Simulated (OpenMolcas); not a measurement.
**A workflow on HF (hydrogen fluoride)**

Aim: a series of 9 runs (HF/cc-pVTZ, CASSCF(8,5)/cc-pVTZ, CASPT2(8,5)/cc-pVTZ, CASPT2[IPEA 0](8,5)/cc-pVTZ, SC-NEVPT2(8,5)/cc-pVTZ, PC-NEVPT2(8,5)/cc-pVTZ, MC-PDFT[tPBE](8,5)/cc-pVTZ, MC-PDFT[ftPBE](8,5)/cc-pVTZ, and more) of HF (hydrogen fluoride). 

The results are computed with OpenMolcas 26.06.

### Step 1. The molecule

HF: 2 atoms, total charge 0, spin state singlet. As SMILES, `F`. The F1–H2 distance was set to 1.058 Å, away from the relaxed value.

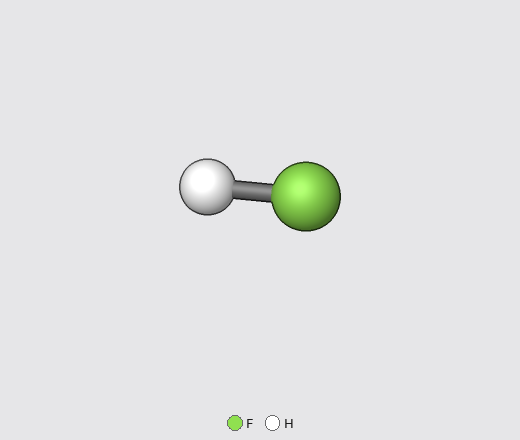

Viewed from a chosen angle; fluorine green, hydrogen white.

### Step 2. A single-point energy at HF/cc-pVTZ (run 1)

File step1.inp:

```
>>> EXPORT MOLCAS_PRINT=2
&GATEWAY
BasLib
$CurrDir
Coord
2
angstrom
F       -0.507038       0.187994      -0.255339
H        0.390000      -0.144600       0.196400
Basis
cc-pVTZ
Group
NoSym
&SEWARD
&SCF
PrOrbitals
1 1
```

The basis set cc-pVTZ is read from a file made from the Basis Set Exchange's data (not shown).

Launch:

```console
$ export MOLCAS_MEM=1860
$ pymolcas step1.inp > step1.log
```

The log of the run:

```text
--- Start Module: gateway ---
[...]
--- Stop Module: gateway /rc=_RC_ALL_IS_WELL_ ---
--- Start Module: seward ---
[...]
      Basis functions           44
--- Stop Module: seward /rc=_RC_ALL_IS_WELL_ ---
--- Start Module: scf ---
[...]
       Convergence after   9 Iterations
[...]
::    Total SCF energy                               -100.0352067594
[...]
      Total spin, S                                     0.0000000000
[...]
      Total electronic charge=   10.000000
      Total            charge=   -0.000000
[...]
      Dipole Moment (debye):
      Origin of the operator (angstrom)=   -0.4618    0.1712   -0.2326
                   X=  1.8798E+00               Y= -6.9699E-01               Z=  9.4667E-01           Total=  2.2172E+00
      Quadrupole Moment (debye*angstrom):
[...]
--- Stop Module: scf /rc=_RC_ALL_IS_WELL_ ---
[...]
```

Run time: 1.9 s. Hardware: 1 thread of Arm Neoverse V1, shared host; peak memory 0.38 GiB.

### Step 3. The energy at CASSCF(8,5)/cc-pVTZ (run 2)

File step2.inp:

```
* FH CASSCF

&GATEWAY
 BASLIB
 $CurrDir
 COORD
 2
 angstrom
 F       -0.507038       0.187994      -0.255339
 H        0.390000      -0.144600       0.196400
 BASIS
 cc-pVTZ
 GROUP
 NoSym

&SEWARD

&RASSCF
 FILEORB
 $CurrDir/step1.ScfOrb
 SPIN
 1
 NACTEL
 8 0 0
 INACTIVE
 1
 RAS2
 5
 ORBLISTING
 Nothing
```

The basis set cc-pVTZ is read from a file made from the Basis Set Exchange's data (not shown).

Launch:

```console
$ export MOLCAS_MEM=1860
$ pymolcas step2.inp > step2.log
```

The log of the run:

```text
--- Start Module: gateway ---
[...]
--- Stop Module: gateway /rc=_RC_ALL_IS_WELL_ ---
--- Start Module: seward ---
[...]
      Basis functions           44
--- Stop Module: seward /rc=_RC_ALL_IS_WELL_ ---
--- Start Module: rasscf ---
[...]
      Number of active orbitals                  5
[...]
      Spin quantum number                      0.0
[...]
      Active orbitals                            5
[...]
      Number of CSFs                            15
[...]
      Number of root(s) required                 1
[...]
 ###    WARNING: Large orbital rotation.                                     ###
 ###############################################################################
      Molecular orbital   6 of symmetry 1 MO space 2  weight is    0.352791
[...]
      Convergence after 10 iterations
[...]
      printout of CI-coefficients larger than  0.05 for root  1
      energy=    -100.066662
      conf/sym  11111     Coeff  Weight
             1  22220  -0.99091 0.98190
            13  20222   0.13289 0.01766
      Natural orbitals and occupation numbers for root  1
      sym 1:   1.999679   1.964679   1.999722   1.999722   0.036198
      ************************************************************************************************************************
      *                                                    Final results                                                     *
[...]
::    RASSCF root number  1 Total energy:   -100.06666189
[...]
      Total electronic charge=   10.000000
      Total            charge=   -0.000000
[...]
      Dipole Moment (debye):
      Origin of the operator (angstrom)=   -0.4618    0.1712   -0.2326
                   X=  1.6552E+00               Y= -6.1370E-01               Z=  8.3355E-01           Total=  1.9522E+00
      Quadrupole Moment (debye*angstrom):
[...]
--- Stop Module: rasscf /rc=_RC_ALL_IS_WELL_ ---
[...]
```

Wall time 2.2 s (1 thread of Arm Neoverse V1, shared host); peak memory 0.38 GiB.

Run 3 isn't shown in full; the table further down has it.

### Step 4. The energy at CASPT2[IPEA 0](8,5)/cc-pVTZ (run 4)

File step4.input:

```
>>> EXPORT MOLCAS_PRINT=2
&GATEWAY
BasLib=$CurrDir
Coord
2
angstrom
F       -0.507038       0.187994      -0.255339
H        0.390000      -0.144600       0.196400
Basis=cc-pVTZ
Group=NoSym
&SEWARD
&RASSCF
FileOrb=$CurrDir/step2.RasOrb
Spin=1
Nactel=8 0 0
Inactive=1
Ras2=5
OrbListing=Nothing
&CASPT2
IPEA=0
Imaginary=0.1
Frozen=1
```

The basis set cc-pVTZ is read from a file made from the Basis Set Exchange's data (not shown).

Launch:

```console
$ export MOLCAS_MEM=1860
$ pymolcas step4.input > step4.log
```

The log of the run:

```text
--- Start Module: gateway ---
[...]
--- Stop Module: gateway /rc=_RC_ALL_IS_WELL_ ---
[...]
      Basis functions           44
[...]
--- Start Module: rasscf ---
[...]
      Number of active orbitals                  5
[...]
      Spin quantum number                      0.0
[...]
      Active orbitals                            5
[...]
      Number of CSFs                            15
[...]
      Number of root(s) required                 1
[...]
      Convergence after  4 iterations
[...]
      printout of CI-coefficients larger than  0.05 for root  1
      energy=    -100.066662
      conf/sym  11111     Coeff  Weight
             1  22220  -0.99091 0.98190
            13  20222   0.13289 0.01766
      Natural orbitals and occupation numbers for root  1
      sym 1:   1.999679   1.964679   1.999722   1.999722   0.036198
      ************************************************************************************************************************
      *                                                    Final results                                                     *
[...]
::    RASSCF root number  1 Total energy:   -100.06666189
[...]
      Total electronic charge=   10.000000
      Total            charge=   -0.000000
[...]
      Dipole Moment (debye):
      Origin of the operator (angstrom)=   -0.4618    0.1712   -0.2326
                   X=  1.6552E+00               Y= -6.1370E-01               Z=  8.3354E-01           Total=  1.9522E+00
      Quadrupole Moment (debye*angstrom):
[...]
--- Stop Module: rasscf /rc=_RC_ALL_IS_WELL_ ---
--- Start Module: caspt2 ---
[...]
 ###    WARNING: User changed nr of frozen orbitals.                         ###
 ###############################################################################
[...]
      E2 (Variational):          -0.2446377795
      Total energy:            -100.3112996679
[...]
      Reference weight:           0.95887
[...]
::    CASPT2 Root  1     Total energy:   -100.31129967
[...]
--- Stop Module: caspt2 /rc=_RC_ALL_IS_WELL_ ---
[...]
```

Run time: 2.1 s. Hardware: 1 thread of Arm Neoverse V1, shared host; peak memory 0.38 GiB.

Runs 5 to 8 aren't shown in full; the table further down has their settings and results.

### Step 5. A single-point energy at MRCI(8,5)/cc-pVTZ (run 9)

File step9.inp:

```
* FH MRCI
>>> EXPORT MOLCAS_PRINT=2

&GATEWAY
 BasLib=$CurrDir
 Coord
 2
 angstrom
 F       -0.507038       0.187994      -0.255339
 H        0.390000      -0.144600       0.196400
 Basis=cc-pVTZ
 Group=NoSym

&SEWARD

&RASSCF
 FileOrb=$CurrDir/step2.RasOrb
 Spin=1
 Nactel=8 0 0
 Inactive=1
 Ras2=5
 OrbListing=Nothing

&MOTRA
 LumOrb
 Frozen=1

&GUGA
 Electrons=8
 Spin=1
 Inactive=0
 Active=5
 CIAll=1

&MRCI
 SDCI
```

The basis set cc-pVTZ is read from a file made from the Basis Set Exchange's data (not shown).

Launch:

```console
$ export MOLCAS_MEM=1860
$ pymolcas step9.inp > step9.log
```

The log of the run:

```text
--- Start Module: gateway ---
[...]
--- Stop Module: gateway /rc=_RC_ALL_IS_WELL_ ---
[...]
      Basis functions           44
[...]
      Number of active orbitals                  5
[...]
      Spin quantum number                      0.0
[...]
      Active orbitals                            5
[...]
      Number of CSFs                            15
[...]
      Number of root(s) required                 1
[...]
      Convergence after  4 iterations
[...]
      printout of CI-coefficients larger than  0.05 for root  1
      energy=    -100.066662
      conf/sym  11111     Coeff  Weight
             1  22220  -0.99091 0.98190
            13  20222   0.13289 0.01766
      Natural orbitals and occupation numbers for root  1
      sym 1:   1.999679   1.964679   1.999722   1.999722   0.036198
      ************************************************************************************************************************
      *                                                    Final results                                                     *
[...]
::    RASSCF root number  1 Total energy:   -100.06666189
[...]
      Dipole Moment (debye):
      Origin of the operator (angstrom)=   -0.4618    0.1712   -0.2326
                   X=  1.6552E+00               Y= -6.1370E-01               Z=  8.3354E-01           Total=  1.9522E+00
      Quadrupole Moment (debye*angstrom):
[...]
      *** WARNING: Default frozen orbitals is overwritten by user input.
      *** Default values:   1
[...]
--- Start Module: guga ---
[...]
--- Stop Module: guga /rc=_RC_ALL_IS_WELL_ ---
--- Start Module: mrci ---
[...]
       (But an ACPF correction will be computed)
       USE THE DEFAULT ACPF G-VALUE GFAC=  0.25000000000000000
[...]
                      CI ENERGY:  -100.31061460
[...]
                ACPF CORRECTION:    -0.00776894
[...]
      Total electronic charge=   10.000000
      Total            charge=    0.000000
[...]
     ACPF CORRECTION:     -0.00776894
[...]
  CI State   1     Total energy:   -100.31061460     QDav:     -0.01046973     QACPF:     -0.00776894
[...]
--- Stop Module: mrci /rc=_RC_ALL_IS_WELL_ ---
[...]
```

It took 3.3 s on 1 thread of Arm Neoverse V1, shared host; peak memory 0.38 GiB.

### Step 6. Overview of the runs

```csv
run,level,active rule,inactive,energy (Eh),dipole moment (D) of the reference,wall time
1,HF/cc-pVTZ,–,–,-100.035207,2.22,1.9 s
2,"CASSCF(8,5)/cc-pVTZ",full valence,1,-100.066662,1.95,2.2 s
3,"CASPT2(8,5)/cc-pVTZ",full valence,1,-100.309947,1.95,2.1 s
4,"CASPT2[IPEA 0](8,5)/cc-pVTZ",full valence,1,-100.311300,1.95,2.1 s
5,"SC-NEVPT2(8,5)/cc-pVTZ",full valence,1,-100.292613,1.95,2 s
6,"PC-NEVPT2(8,5)/cc-pVTZ",full valence,1,-100.295161,1.95,2.1 s
7,"MC-PDFT[tPBE](8,5)/cc-pVTZ",full valence,1,-100.362228,1.95,2.3 s
8,"MC-PDFT[ftPBE](8,5)/cc-pVTZ",full valence,1,-100.393837,1.95,2.2 s
9,"MRCI(8,5)/cc-pVTZ",full valence,1,-100.310615,1.95,3.3 s
```

### Step 7. Outcome

```
                                                quantity          value
                  run 9, MRCI(8,5)/cc-pVTZ: total energy  -100.31061 Eh
run 9, MRCI(8,5)/cc-pVTZ: dipole moment (CASSCF density)         1.95 D
```

What this shows: Below the HF energy at the same shape and in the same basis (cc-pVTZ): CASSCF(8,5) -31.5 mEh; CASPT2(8,5) -274.7 mEh; CASPT2[IPEA 0](8,5) -276.1 mEh; SC-NEVPT2(8,5) -257.4 mEh; PC-NEVPT2(8,5) -260.0 mEh; MRCI(8,5) -275.4 mEh. Active-space methods hold only the correlation inside their space unless a perturbation or CI step follows. All runs together took 20 s, the longest 3.3 s.
